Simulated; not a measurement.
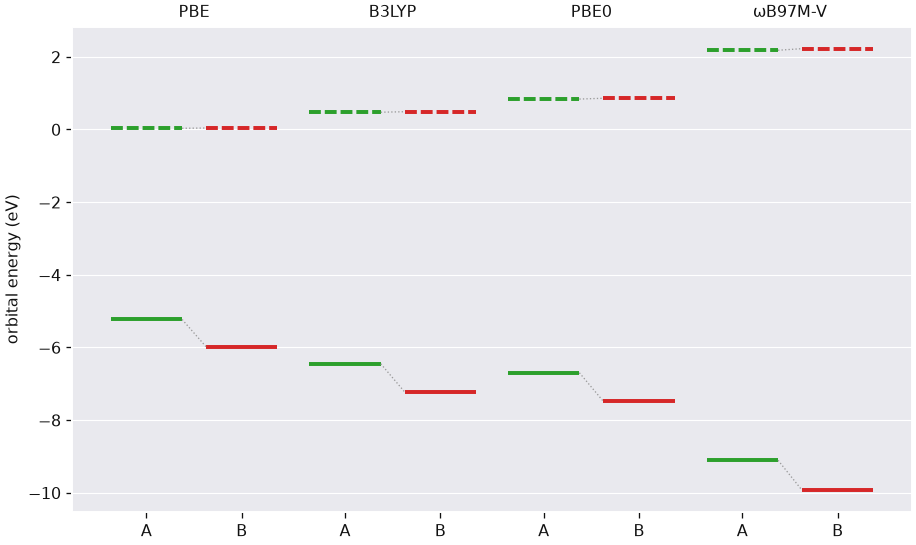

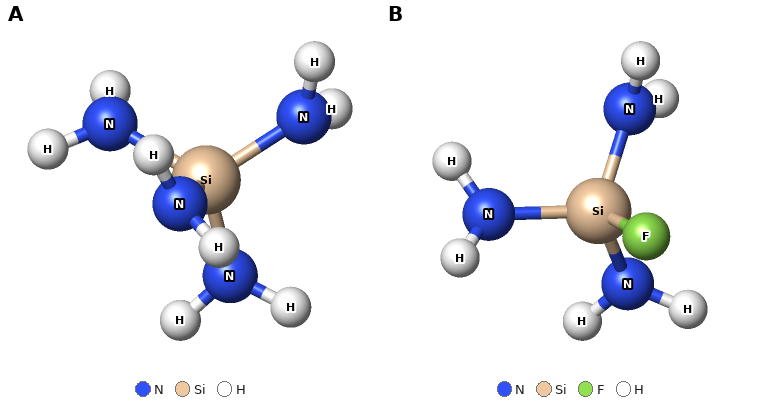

One change: A, SiN₄H₈ (SMILES N[Si](N)(N)N), becomes B, SiN₃H₆F (SMILES N[Si](N)(N)F). NH₂ on Si is replaced by F. HOMO (solid) and LUMO (dashed) computed in def2-TZVPP at PBE0-D4/def2-TZVP geometries, both minima by their frequencies, gas phase. Empty levels above zero depend strongly on the basis.

> What does the change do to HOMO and LUMO?

PBE: the HOMO falls by 0.75 eV, the LUMO hardly moves, and the separation goes from 5.26 to 6.02 eV. B3LYP: the HOMO falls by 0.77 eV, the LUMO hardly moves, and the separation goes from 6.92 to 7.71 eV. PBE0: the HOMO falls by 0.78 eV, the LUMO rises by 0.02 eV, and the separation goes from 7.53 to 8.34 eV. ωB97M-V: the HOMO falls by 0.82 eV, the LUMO rises by 0.04 eV, and the separation goes from 11.29 to 12.15 eV.

> Do the functionals agree on the effect?

They agree on the direction for both levels; the HOMO shift lies between −0.82 and −0.75 eV and the LUMO shift between 0.01 and 0.04 eV, while the separations themselves differ by up to 6.1 eV between functionals.
